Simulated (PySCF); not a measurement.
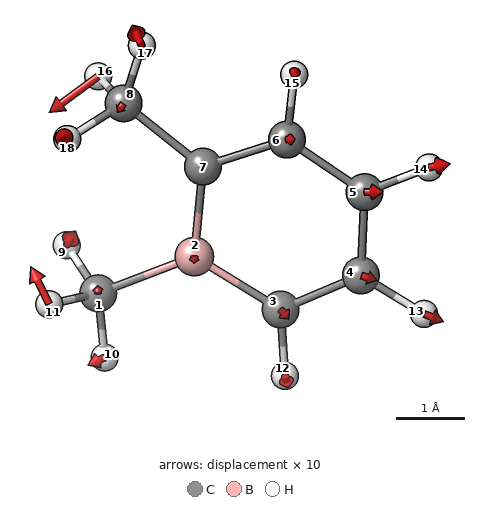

A relaxation of C7H10B (charge −1). The starting structure is drawn; red arrows show the displacements, 10 times their true length. The two geometries are superimposed by the best rigid fit.

A ball-and-stick model, seen at a tilt.

The start comes from GFN2-xTB.

The calculation used PBE0-D3(BJ)/def2-SVP geometry optimisation, gas phase (PySCF). 

Q: Which element moves most?

A: Hydrogen: up to 0.092 Å, against 0.031 Å for carbon.

Q: Describe the change and its energy.

A: The atom that moves furthest after the best rigid fit is H16 (0.092 Å). By element the largest moves are H 0.092 Å, C 0.031 Å, B 0.012 Å. Near-neighbour distances that change, for instance: B2–C7 1.510 → 1.529 Å, C3–C4 1.382 → 1.398 Å, B2–C3 1.499 → 1.513 Å, C8–H16 1.095 → 1.108 Å. After 6 geometry steps the energy has fallen by 0.059 eV. Largest force component: 0.79 eV/Å at the start, 0.014 eV/Å at the end. The run took of the order of 80 core-seconds on a shared host.

Limits of the set-up: the basis has no diffuse functions, which an anion needs.
